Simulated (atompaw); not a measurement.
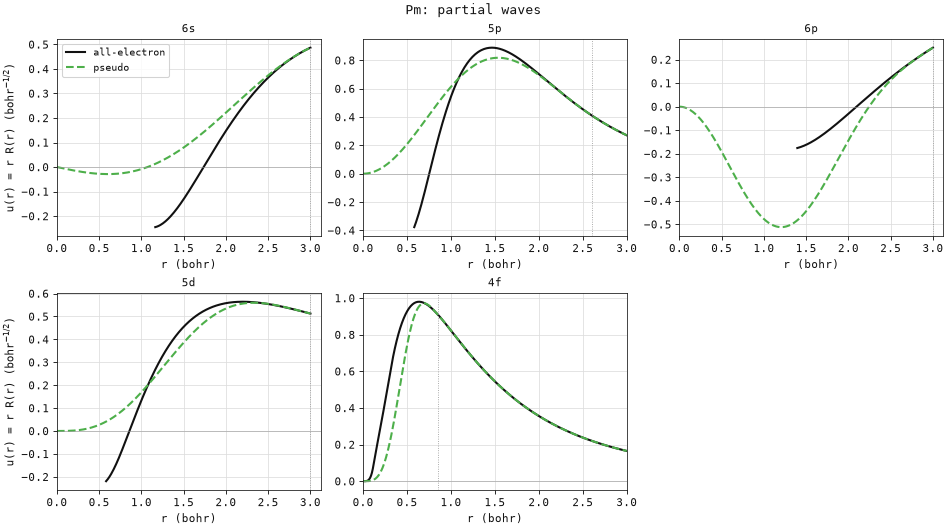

*All-electron valence functions (solid) with their pseudo partners (dashed). Dotted lines mark the matching radii. The innermost oscillations of some all-electron curves aren't drawn.*

Pseudo-waves: 6s has a node at about 1.1 bohr; 5p has no node; 6p has a node at about 2.2 bohr; 5d has no node; 4f has no node. A node in 6p is allowed, since a lower shell of the same l is also in the valence. The node in 6s is a flaw: the lowest valence state of a channel should be nodeless.

# Pseudopotential generation for Pm

Promethium (Pm, Z = 61), core [Kr] 4d10 5s2, reference valence 4f5 5p6 5d0 6s2 6p0, valence charge 13. Computed at this level: PAW (atompaw) potential, PBE, scalar-relativistic, made with atompaw 4.2.0.5.

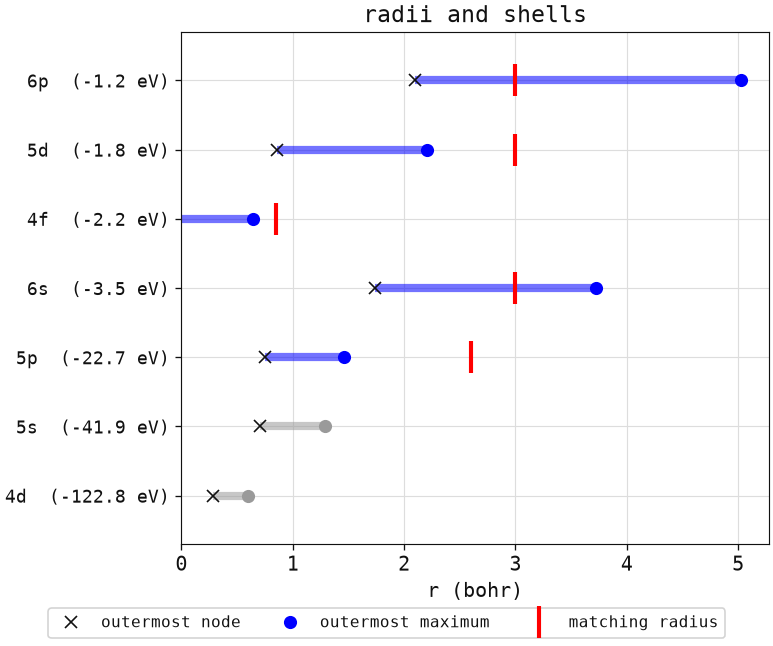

*Outer shells of the all-electron reference atom: each bar runs from the outermost node (or the nucleus) to the outermost maximum of u(r); the tick is the radius chosen for the pseudo-wave. Shells without a tick have no pseudo-wave of their own. Levels, nodes and maxima are from ld1.x, scalar-relativistic.*

- Radii against the shells: 5p: 2.60 bohr, outside the maximum; 6s: 3.00 bohr, between node and maximum; 4f: 0.85 bohr, outside the maximum; 5d: 3.00 bohr, outside the maximum; 6p: 3.00 bohr, between node and maximum.

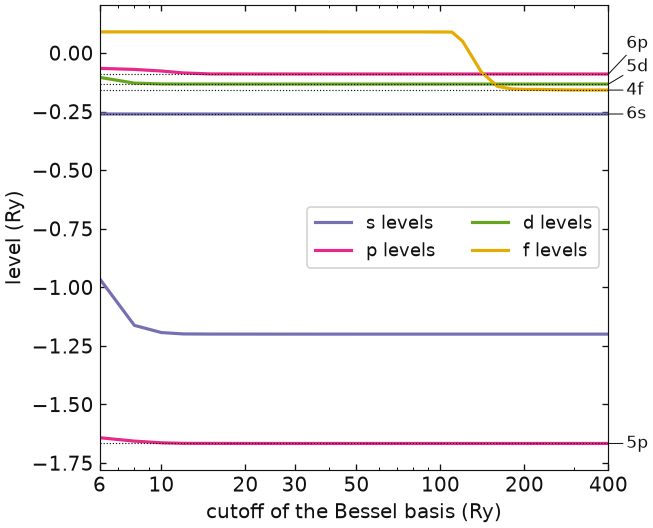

*The pseudo-atom Hamiltonian at the reference potential is diagonalised in spherical Bessel functions (20 bohr box) up to the cutoff. Curves: the lowest levels of each channel that holds a bound state. Dotted lines: the all-electron valence levels.*

- Ghost states: ghost state below the valence levels: s at -16.3 eV. A ghost is a state of the pseudo-atom that lies below a valence level of its channel, or is bound in a channel without one, and matches no all-electron valence level; bound levels above the valence ones can be real empty states. In Ry: s -1.20.
- Onset of the ghost: the lowest s curve lies clearly below the lowest valence level of its channel already at the lowest cutoff, 6 Ry, and ends at -1.20 Ry.
- All-electron valence levels: 6s: -0.26 Ry; 5p: -1.67 Ry; 6p: -0.09 Ry; 5d: -0.13 Ry; 4f: -0.16 Ry.

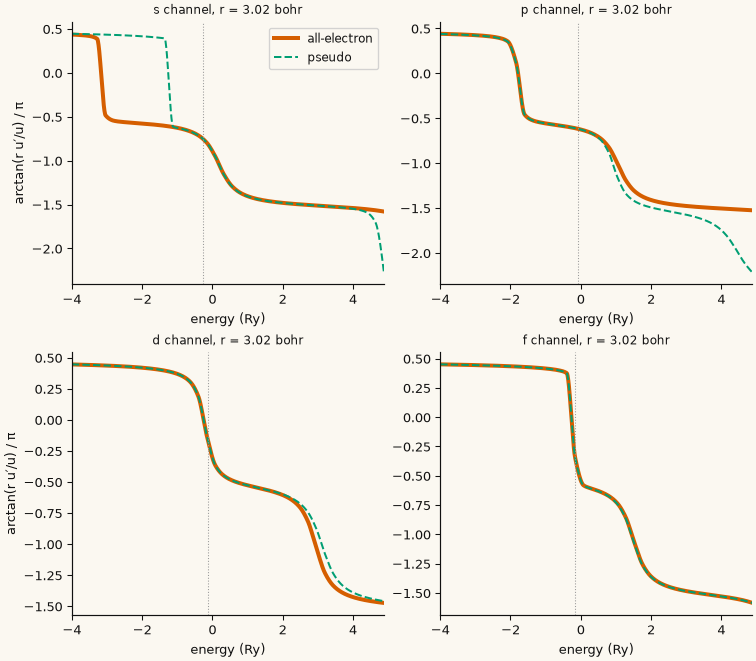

*Unwrapped phase arctan(r u′/u) in units of π against energy, all-electron (solid) and pseudo (dashed); the pseudo phase is matched to the all-electron one at the reference energy. Here u = r R(r). A near-vertical step is a level narrower than the spacing of the points behind the curves. The dotted line marks the reference energy of the channel.*

- Ghost states: Going away from the reference energies, the phases part by more than π/2 in: s at about 4.8 Ry (above its reference energy, pseudo phase lower); s at about -1.2 Ry (below its reference energy, pseudo phase higher, at the flagged ghost); p at about 4.5 Ry (above its reference energy, pseudo phase lower). Such a step is either a state that only one of the two atoms has or an ordinary level shifted in energy. The separate test gives: ghost state below the valence levels: s at -16.3 eV.
- Range over which the phases agree within 0.05 rad: s: between about -1.2 and 4.2 Ry; p: up to about 0.6 Ry; d: up to about 2.3 Ry; f: over the whole range drawn.

These pictures come from the run below.

Input file:
```
Pm 61
GGA-PBE scalarrelativistic loggrid 2001 logderivrange -4 5 226
6 6 5 4 0 0
6 1 0
5 2 0
4 3 5
0 0 0
c
c
c
c
c
v
c
c
c
v
v
c
c
v
v
3
3.00 2.35 3.00 2.60
y
2.7
n
n
y
0.35
n
y
3.6
n
custom rrkj gramschmidtortho besselshape
4 1 ultrasoft
3.00
3.00
2.60
3.00
3.00
3.00
0.85
0.85
```

The lines that ask for output files, and the closing END, are left off the end of the input.

Command:
```bash
atompaw < Pm.input > Pm.log
```

Log:
```
 Completed calculations for Pm (AE)

 Exchange-correlation type: GGA, Perdew-Burke-Ernzerhof

 Radial integration grid is logarithmic
 r0 =   1.1058793E-04 h =   6.7458638E-03   n =      2001 rmax =   8.0000000E+01

 Scalar relativistic calculation

 AEatom converged in  57 iterations
   nz     =  61.00
   delta  =       1.641289256179E-15

 All Electron Orbital energies:
  n  l      occupancy      energy
  1  0      2.0000000E+00 -3.3092408E+03
  2  0      2.0000000E+00 -5.3803790E+02
  3  0      2.0000000E+00 -1.1732819E+02
  4  0      2.0000000E+00 -2.3328206E+01
  5  0      2.0000000E+00 -3.0776446E+00
  6  0      2.0000000E+00 -2.6037680E-01
  2  1      6.0000000E+00 -4.8045542E+02
  3  1      6.0000000E+00 -9.9250283E+01
  4  1      6.0000000E+00 -1.7397065E+01
  5  1      6.0000000E+00 -1.6664010E+00
  6  1      0.0000000E+00 -8.9681363E-02
  3  2      1.0000000E+01 -7.4484697E+01
  4  2      1.0000000E+01 -9.0226417E+00
  5  2      0.0000000E+00 -1.3255915E-01
  4  3      5.0000000E+00 -1.5829904E-01

 Total energy
   Total                    :   -20041.13176808428398

 ---
 Completed calculations for Pm (SC)

 Exchange-correlation type: GGA, Perdew-Burke-Ernzerhof

 Radial integration grid is logarithmic
 r0 =   1.1058793E-04 h =   6.7458638E-03   n =      2001 rmax =   8.0000000E+01

 Scalar relativistic calculation

 SCatom converged in   5 iterations
   nz     =  61.00
   delta  =       6.116143713603E-15

 Valence Electron Orbital energies:
  n  l      occupancy      energy
   6  0      2.0000000E+00 -2.6037680E-01
   5  1      6.0000000E+00 -1.6664010E+00
   6  1      0.0000000E+00 -8.9681368E-02
   5  2      0.0000000E+00 -1.3255915E-01
   4  3      5.0000000E+00 -1.5829904E-01

 Total energy
   Total                    :   -20041.13176809906145
   Valence                  :     -534.27185199558960

 PAW parameters:
       lmax =            3
         rc =    3.0147036244253580
        irc =         1515
   rc_shape =    2.3646744154388086
    rc_vloc =    3.0147036244253580
    rc_core =    2.6164875860623056
   Vloc: Non norm-conserving form with l= 4;e=   1.0000E+00
   Projector type: RRKJ pseudization + Gram-Schmidt ortho.
   Bessel compensation charge shape zeroed at   2.3647E+00

 Number of basis functions     8
 No.   n  nodes  l      Energy         Cp coeff         Occ
  1    6    5    0   -0.2603768E+00  0.1000000E+01  0.2000000E+01
  2  999    6    0    0.2700000E+01  0.1839091E+00  0.0000000E+00
  3    5    3    1   -0.1666401E+01  0.1000000E+01  0.6000000E+01
  4    6    4    1   -0.8968137E-01  0.1304812E+01  0.0000000E+00
  5    5    2    2   -0.1325591E+00  0.1000000E+01  0.0000000E+00
  6  999    3    2    0.3500000E+00 -0.1503511E-01  0.0000000E+00
  7    4    0    3   -0.1582990E+00  0.1000000E+01  0.5000000E+01
  8  999    1    3    0.3600000E+01  0.2097283E+00  0.0000000E+00

 Eigenvalues of overlap operator (in the basis of projectors):
    1        1.25235153E-02
    2        5.01564484E-02
    3        1.54317511E-01
    4        1.62092176E-01
    5        4.06927145E+00
    6        8.08367557E+00
    7        1.62565473E+01
    8        2.24642069E+01

 Orbital leakage outside PAW augmentation regions
   orb  is_core?  %out_of_sphere
   1 0    T           0.00
   2 0    T           0.00
   3 0    T           0.00
   4 0    T           0.00
   5 0    T           0.60
   6 0    F          82.57
   2 1    T           0.00
   3 1    T           0.00
   4 1    T           0.00
   5 1    F           3.17
   6 1    F          95.32
   3 2    T           0.00
   4 2    T           0.00
   5 2    F          48.64
   4 3    F           2.19

 Summary of PAW energies
   Total valence energy     :   -534.27185147965974
   Smooth energy            :    118.99625108565938
   One center               :   -653.26810256531917
   Smooth kinetic           :    102.66362491293729
   Vloc energy              :     16.95042504852264
   Smooth exch-corr         :    -12.04206295865534
   One-center xc            :   -445.20360541008790
```

Key numbers:

- outcome: generated, with a ghost state
- cutoffs needed: 260 Ry and over 300 Ry (the cutoffs, on a coarse ladder, from which the occupation-weighted sum of valence levels, in a spherical-Bessel basis at the reference potential, stays within 10 and 1 mRy of its value at 400 Ry); ghost states and empty shells don't enter this sum
- ghost test: ghost state below the valence levels: s at -16.3 eV (spherical-Bessel basis up to 400 Ry, 20 bohr box)
- lowest eigenvalue of the overlap operator S in a Bessel basis (separate test): 0.078 (p channel)
- overlap eigenvalues printed by atompaw (projector basis): 0.0125, 0.0502, 0.154, 0.162, 4.07, 8.08, 16.3, 22.5
- share of each valence orbital outside the PAW sphere: 6s 83 %, 5p 3 %, 6p 95 %, 5d 49 %, 4f 2 %
- range over which the phases arctan(r u′/u) at the test radius agree within 0.05 rad (a looser test near the poles than one of phase shifts): s: between about -1.2 and 4.2 Ry; p: up to about 0.6 Ry; d: up to about 2.3 Ry; f: over the whole range computed
- valence energy, all-electron and PAW: −534.2719 and −534.2719 Ry
- hardware: 1 CPU thread, shared host
- wall time: 33 s

Notes:

The potential has a bound ghost state, so it can't be used as it stands.
